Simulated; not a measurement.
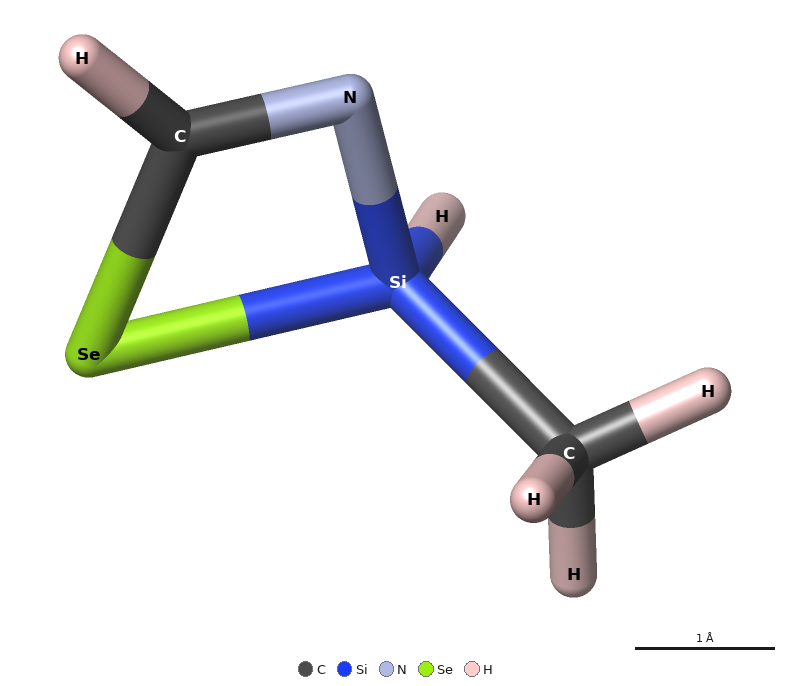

The structure as it stands in the input.

Input:

```yaml
crystal:
  periodic: [false, false, false]
  atoms:
    - {symbol: C, position_ang: [-0.879244, -1.122845, 0.844500]}
    - {symbol: Si, position_ang: [0.043112, 0.431424, 0.446712]}
    - {symbol: N, position_ang: [-0.247085, 1.084512, -1.165650]}
    - {symbol: C, position_ang: [0.949895, 0.964250, -1.567675]}
    - {symbol: Se, position_ang: [2.218300, 0.192473, -0.291769]}
    - {symbol: H, position_ang: [-0.749001, -1.859862, 0.050473]}
    - {symbol: H, position_ang: [-0.519816, -1.551228, 1.783221]}
    - {symbol: H, position_ang: [-1.945419, -0.904898, 0.953155]}
    - {symbol: H, position_ang: [-0.106371, 1.459350, 1.505413]}
    - {symbol: H, position_ang: [1.318529, 1.255524, -2.555479]}
basis:
  gaussian: {orbitals: "6-31G*"}
hamiltonian: {xc: {name: revPBE}, dispersion: d3bj}
md: {timestep: 1 fs, n_steps: 20, ensemble: nvt_nose_hoover, temperature: 1000, initial_velocities: maxwell_boltzmann, seed: 567}
```

It was started with:

```sh
dft run in.yaml --threads 4 --pin off --events-out ev --progress --plain --max-ram 10444MiB
```

What the program printed (its end):

```
mean field -76856.32032022 eV, -2824.4176766833 hartree, gradient 1.3e-5 eV, S^2 0.000000; 1 other end points of the search recorded, 0 dependent functions left out
the calculation of the forces begins
reference -76856.32035904 eV, -2824.4176781097 hartree; 36, 36 occupied and 73, 73 virtual orbitals, 1300 factors
md step    20: t =    20.00 fs  T =   606.4 K  F+E_penalty+E_count = -76856.95682597 eV  E_kin = 0.627055 eV  conserved = -76856.33855307 eV  (51 SCF iters, 3 dispersion substeps)
Total energy: -76856.95686478 eV, -2824.4410692642 hartree
Atom 0 at    -0.841601    -1.200554     0.893781 Å, force     1.466184    -1.196669     1.871716 eV/Å
Atom 1 at     0.028241     0.434089     0.465412 Å, force     0.112114     0.498475    -0.786912 eV/Å
Atom 2 at    -0.228781     1.228269    -1.249866 Å, force    -0.160529    -0.559252     0.354331 eV/Å
Atom 3 at     0.952089     0.996726    -1.697251 Å, force    -0.501205    -0.794225     3.346316 eV/Å
Atom 4 at     2.209728     0.181556    -0.278555 Å, force     0.176790    -0.095245    -0.236970 eV/Å
Atom 5 at    -0.672595    -2.102708     0.289163 Å, force    -0.019147     0.382751    -0.823535 eV/Å
Atom 6 at    -0.385790    -1.627328     1.895731 Å, force    -0.465611     1.205369    -1.194143 eV/Å
Atom 7 at    -1.892287    -1.123030     1.117346 Å, force    -0.947123     0.276588    -0.032309 eV/Å
Atom 8 at    -0.139619     1.434142     1.614638 Å, force    -0.073436    -0.318888    -0.489457 eV/Å
Atom 9 at     1.445064     1.140206    -2.609302 Å, force     0.411963     0.601097    -2.009037 eV/Å
Dipole moment:    -0.203130    -0.261255     0.187684 e Å
```

The run converged.

Timing: the run behind this (10 atoms in its input) took 10 s on 4 threads of AMD EPYC 9R45. The host was shared, so the time is rough. The program was a development build.
